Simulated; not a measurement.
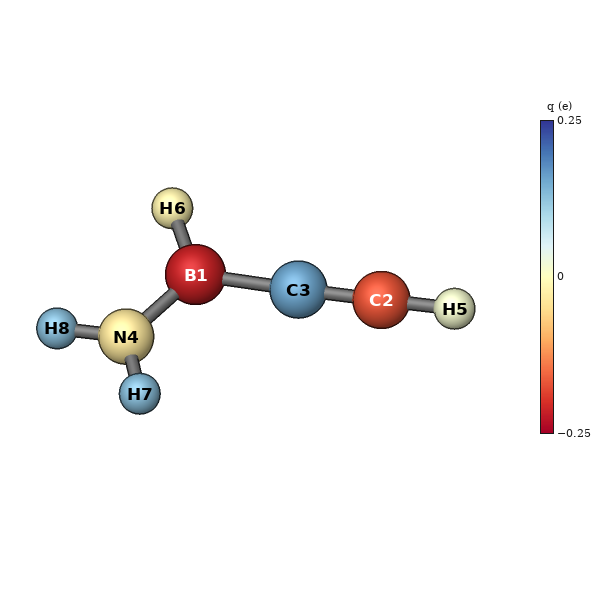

Atoms are coloured by their Mulliken charges. The computed structure is the end point of a PBE-D4/def2-SVP optimisation. No frequency run is at hand to confirm it as a minimum. Properties computed with RKS PBE-D4/def2-SVP.

List the Mulliken charges.

```json
{"atom": "B1", "value (e)": "−0.21"}
{"atom": "C2", "value (e)": "−0.17"}
{"atom": "C3", "value (e)": "0.16"}
{"atom": "N4", "value (e)": "−0.03"}
{"atom": "H5", "value (e)": "0.02"}
{"atom": "H6", "value (e)": "−0.02"}
{"atom": "H7", "value (e)": "0.13"}
{"atom": "H8", "value (e)": "0.13"}
```

Mulliken values depend strongly on the basis set and can even reverse the polarity of a bond.

Time and hardware: the run behind this (8 atoms in its input) took 32 s of wall time on 2 threads of Arm Neoverse V1. The host was shared with other jobs. The program was a development build.
